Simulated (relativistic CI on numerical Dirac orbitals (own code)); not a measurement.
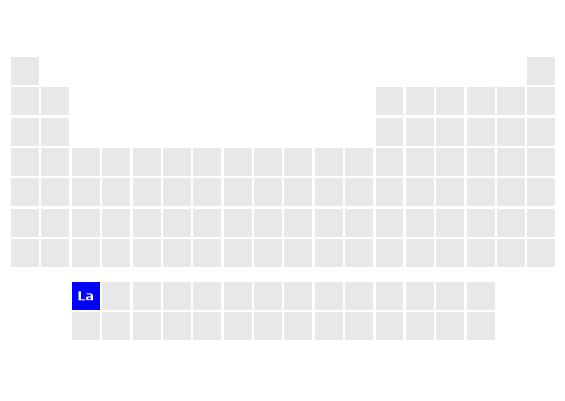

Figure 1. The place of lanthanum in the periodic table.

# La: relativistic CI calculation

La. Level asked for: Dirac-Coulomb-Breit CI, KLI orbitals optimised for each configuration, model QED (radiative potential, 1s self-energy scaled to tabulated hydrogen-like ionisation energies), numerical settings as typed (relativistic CI on numerical Dirac orbitals, in-house).

## Input file
```
atom La  Z=57  charge=0  electrons=57
nucleus A=139  rms_radius_fm=4.8550
hamiltonian dirac-coulomb  breit=on  qed=on  c_scale=1
orbitals kli  potential=per-configuration
slater_scale 1
correlation none
mixing on
grid step=0.0125 r_max=259.4
scf mixing=0.4 start=green max_iterations=1 tolerance=2e-08 node_fill=0.05
configurations
  [Xe] 5d 6s2
  [Xe] 5d2 6s
end
```

Launched within a batch (the task file carries these settings):
```bash
python <driver script> task.json out
```

The program writes its results to a structured record and prints no log; tables and figures of this report are taken from that record.

## Outcome

- outcome: not converged
- hardware: 1 CPU thread, shared host

## What went wrong

This input holds a deliberate fault: iterations. The run did not meet its convergence test, so its last values are not results. Caveats: SCF of 1s2 2s2 2p6 3s2 3p6 3d10 4s2 4p6 4d10 5s2 5p6 5d 6s2 did not converge.
